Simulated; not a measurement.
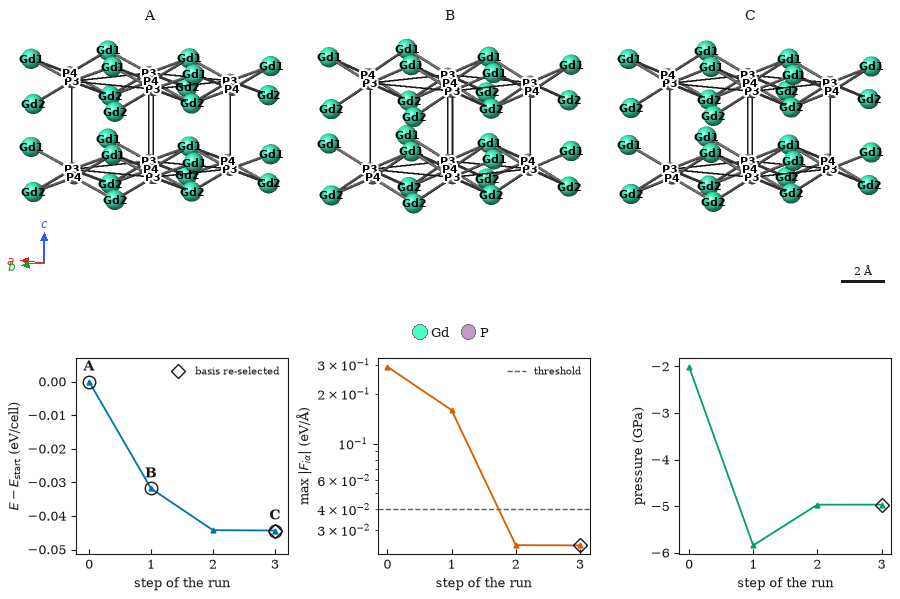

Frames of a relaxation of solid GdP (built on the PbO type) (coarse preliminary run), marked on the history of the run. Style: ball-and-stick. Shown: the cell of the calculation, from a free direction.

Case: volume 28.485 Å^3/atom.

Theory: DFT PBE+U, scalar-relativistic, plane waves, PAW. Settings: plane-wave cutoff 420 eV; k-point mesh 4 × 4 × 4; occupations gaussian; smearing width 0.05 eV; U Gd 6.0 eV; collinear spin; cell relaxed at fixed volume; force threshold 0.04 eV/Å; at most 40 steps.

**Describe the path.**

The largest moves relative to the cell, 0.11 Å, are those of Gd1 and Gd2. Gd2 goes along −c. P stays in place. The drawn cell changes at constant volume: a = b 5.242 → 5.306 Å (+1.2 %), c 4.147 → 4.047 Å (−2.4 %). Near-neighbour distances that change, for instance: Gd1–P3 2.763 → 2.821 Å. Among the angles between lasting bonds that change: Gd1–P3–Gd1 143.1° → 140.2°, P3–Gd1–P3 143.1° → 140.2°. The space group stays P4/nmm (No. 129). Over 2 accepted moves (3 points after the start) the energy falls by 44.3 meV per cell of the calculation. Largest force component: 0.29 eV/Å at the start, 0.024 eV/Å at the end. Pressure: −2.01 GPa at the start and −4.97 GPa at the end. At 1 point the geometry stayed and the basis and grid were re-selected for the new cell (energy shift of 0.1 meV per cell of the calculation at most each time). The run took 30 s on 2 threads of Arm Neoverse V2, with other jobs on the host, peak memory 0.52 GiB. From step 0 to 1: Gd atoms move most (0.17 Å), energy −31.8 meV per cell of the calculation. From step 1 to 3: Gd atoms move most (0.07 Å), energy −12.5 meV per cell of the calculation.

```csv
step,"E − E(0), meV/atom","largest force component, eV/Å","pressure, GPa",note
0,0.00,0.2920,-2.01,
1,-7.96,0.1596,-5.84,
2,-11.06,0.0243,-4.97,
3,-11.09,0.0242,-4.97,"same geometry, new basis"
```

Limits of the set-up: the k-point mesh is coarse for a cell with partly filled bands; layers or molecules are held without a dispersion correction, so their spacing is unreliable.
